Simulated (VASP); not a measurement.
# Electron bands of OH-terminated Si(111), by element

OH-terminated Si(111) as a slab 17 Å thick, with a = 3.868 Å in the plane. A PBE calculation by VASP (a plane-wave cutoff of 440 eV and 9 × 9 × 1 k-points). The size of the dots shows how much of each state lies on each element, as shares of the weight projected on atoms.

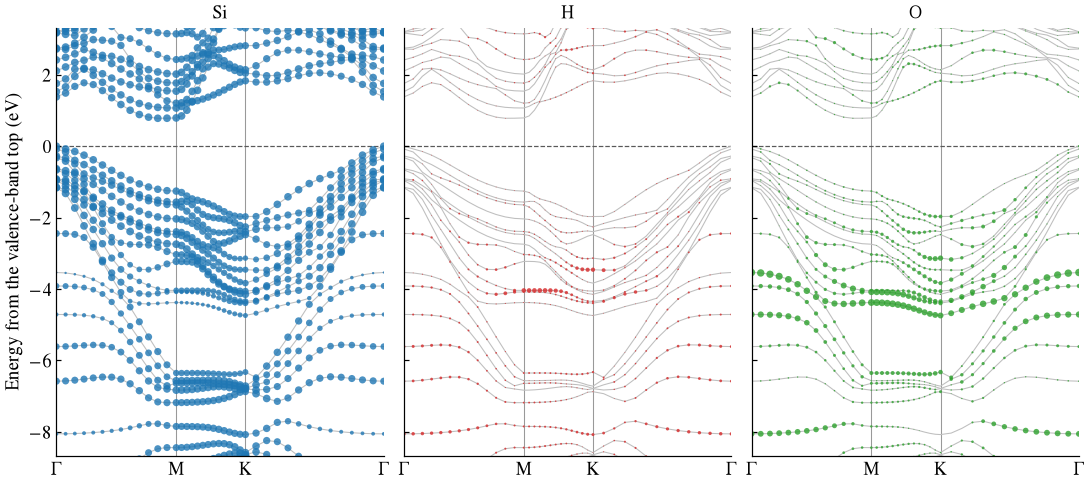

At the valence-band top, at Γ, 92 % of the weight lies on Si and 8 % on O. At the conduction-band bottom, between M and Γ (about 15 % of the way from M), 97 % of the weight lies on Si, 2 % on O and 1 % on H. On the lines shown, the highest filled state is at Γ, the lowest empty one between M and Γ (about 15 % of the way from M). That makes an indirect gap of 0.78 eV. Vertical transitions start at 1.38 eV, at Γ. A slab this thin needn't have the gap of the bulk.

The run (VASP, SCF and bands, PBE, Si10H2O, 13 atoms, k-mesh 9×9×1, cutoff 440 eV) took 2.2 min on 4 MPI ranks of AMD EPYC 7R43 (Zen 3), shared host.
